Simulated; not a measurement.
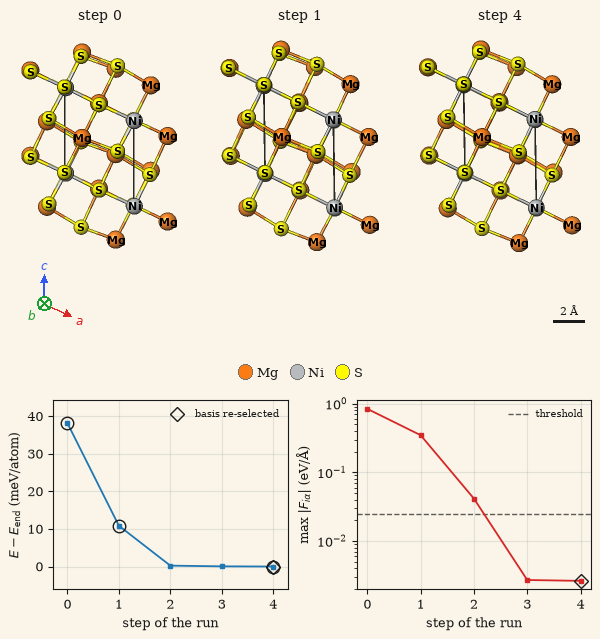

Frames of a relaxation of solid Mg3NiS4 (a generated structure, set up in P1) (coarse preliminary run), marked on the history of the run. A ball-and-stick model of the cell of the calculation, reduced to other axes, seen along the b axis. Lengths and directions refer to the drawn axes.

Level of theory: DFT PBE, scalar-relativistic, plane waves, PAW.

The input:
```yaml
crystal:
  lattice:
    - [5.2310227938, -0.0194167629, 0.0308603968]
    - [-0.0194167629, 4.9168923644, 0.0374423059]
    - [-2.5752969433, -2.4117253898, 4.9462431383]
  atoms:
    - { symbol: Mg, position: [0.2365846495, 0.7491643023, 0.4961999577] }
    - { symbol: Mg, position: [0.7586223942, 0.2596752257, 0.4981071136] }
    - { symbol: Mg, position: [0.4952307622, 0.5037163575, 0.9954701656] }
    - { symbol: Ni, position: [-0.0031787427, -0.0125399696, 1.0022113915] }
    - { symbol: S, position: [0.0141469311, 0.4994868072, 0.0104787031] }
    - { symbol: S, position: [0.5068069505, 0.005200342, -0.0022634191] }
    - { symbol: S, position: [0.2280461321, 0.2324170913, 0.4536283099] }
    - { symbol: S, position: [0.7637409232, 0.7628798435, 0.5461677776] }
basis:
  ecutwfc: 420
kpoints:
  mp_grid: { grid: [6, 6, 6] }
hamiltonian:
  xc: pbe
scf:
  occupations: { method: gaussian, width: 0.2 }
  lower_state_search: "off"
output:
  forces: true
  stress: true
  eigenvalues: true
relax:
  adjacent_minimum: "off"
  f_tol: 0.025
  max_steps: 60
  cell: { stress_tol: 0.25 }
```

Launched with:
```bash
dft run input.yaml --threads 1 --pin off --max-ram 2560MiB --backend cpu --events-out ev --progress --plain --runs-dir out
```

Describe the path.

S8 moves most relative to the cell: 0.080 Å along [−1 −1 1]. By element the largest moves are S 0.080 Å, Ni 0.074 Å, Mg 0.074 Å. The volume changes by +4.3 %, with a 4.917 → 5.132 Å (+4.4 %), b 5.231 → 5.132 Å (−1.9 %), c 6.076 → 6.238 Å (+2.7 %), α 114.7° → 114.3°, β 112.9° → 114.3°, γ 90.4° → 90.0°. Some distances before and after: Mg2–S8 2.375 → 2.574 Å, Ni4–S5 2.421 → 2.566 Å, Mg1–S7 2.450 → 2.574 Å, Mg1–S5 2.421 → 2.537 Å. Bond angles that change, for instance: S5–Mg1–S6 175.1° → 180.0°, Ni4–S6–Ni4 175.6° → 180.0°, S5–Ni4–S6 94.3° → 90.0°. The space group (tolerance 0.01 Å) goes from P1 (No. 1) to I4/mmm (No. 139). Over 3 accepted moves (4 points after the start) the energy falls by 38.2 meV per atom. Largest force component: 0.84 eV/Å at the start, 0.0026 eV/Å at the end. Pressure: 5.02 GPa at the start and −0.01 GPa at the end. At 1 point the geometry stayed and the basis and grid were re-selected for the new cell (energy shift of 0.1 meV per atom at most each time). The run took 9.3 min on 1 thread of Intel(R) Xeon(R) Processor @ 2.50GHz (Skylake/Cascade Lake), on a shared host, peak memory 0.73 GiB. From step 0 to 1: S5 moves most (0.08 Å), volume +3.1 %, energy −27.3 meV per atom. From step 1 to 4: Mg2 moves most (0.07 Å), volume +1.2 %, energy −10.9 meV per atom.

Limits of the set-up: an element that often carries a moment was run without spin polarisation.
